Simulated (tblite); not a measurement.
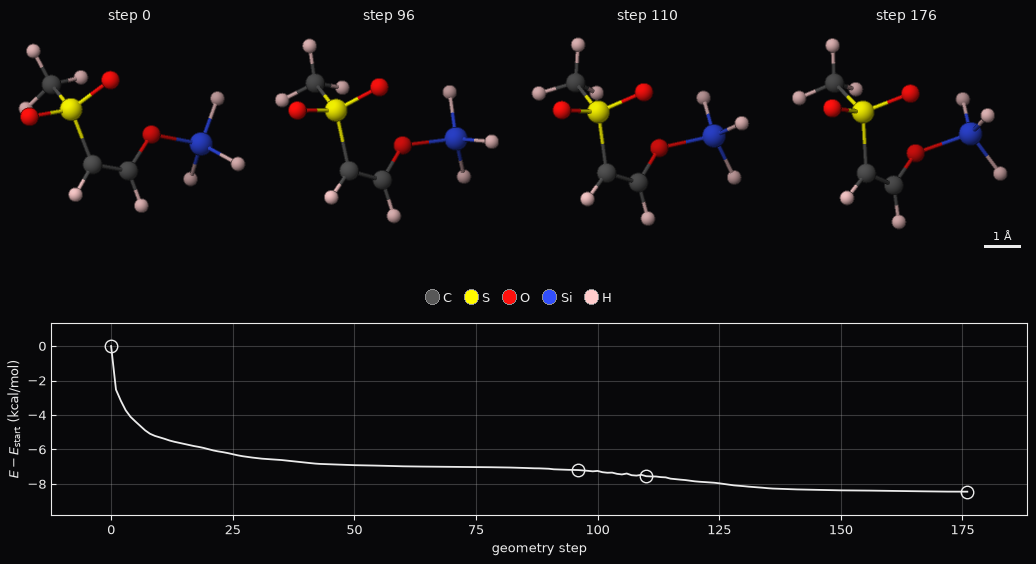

Frames of a relaxation of C$_{3}$H$_{8}$O$_{3}$SSi, marked on the history of the run. Style: ball-and-stick. Shown at a tilt.

These are results of GFN2-xTB geometry optimisation, gas phase in tblite, not measurements. 

What happens along the run?

An H atom moves most after the best rigid fit: 1.73 Å. Largest moves by element: H 1.73 Å, O 0.91 Å, C 0.62 Å, Si 0.49 Å, S 0.45 Å. Among the contacts that change: C–S 1.721 → 1.788 Å, C–S 1.765 → 1.812 Å, C–O 1.371 → 1.327 Å, O–S 1.470 → 1.439 Å. Among the angles between lasting bonds that change: O–Si–H 109.7° → 96.9°, C–O–Si 121.6° → 133.8°, H–Si–H 110.7° → 116.9°. Among other motions, groups turn about C–O by about 70°. After 176 geometry steps the energy has fallen by 8.45 kcal/mol. From step 0 to 96: an H atom moves most (0.78 Å), energy −7.19 kcal/mol. From step 96 to 110: an H atom moves most (0.61 Å), energy −0.36 kcal/mol. From step 110 to 176: an H atom moves most (0.47 Å), energy −0.90 kcal/mol.

```tsv
step	E − E(0), kcal/mol
0	0.00
1	-2.53
2	-3.17
3	-3.73
4	-4.11
5	-4.38
6	-4.63
7	-4.89
8	-5.09
9	-5.21
10	-5.30
19	-5.91
27	-6.39
36	-6.64
45	-6.86
54	-6.93
62	-6.99
71	-7.01
80	-7.04
89	-7.11
97	-7.21
106	-7.39
115	-7.69
124	-7.93
132	-8.17
141	-8.32
150	-8.37
159	-8.39
167	-8.43
176	-8.45
```

Cost: the GFN2-xTB geometry optimisation behind this (16 atoms in its input) took 1.1 s (wall time) on one thread of Arm Neoverse V2, with a peak memory of 0.18 GiB. The host was shared with other jobs, which can slow a run.
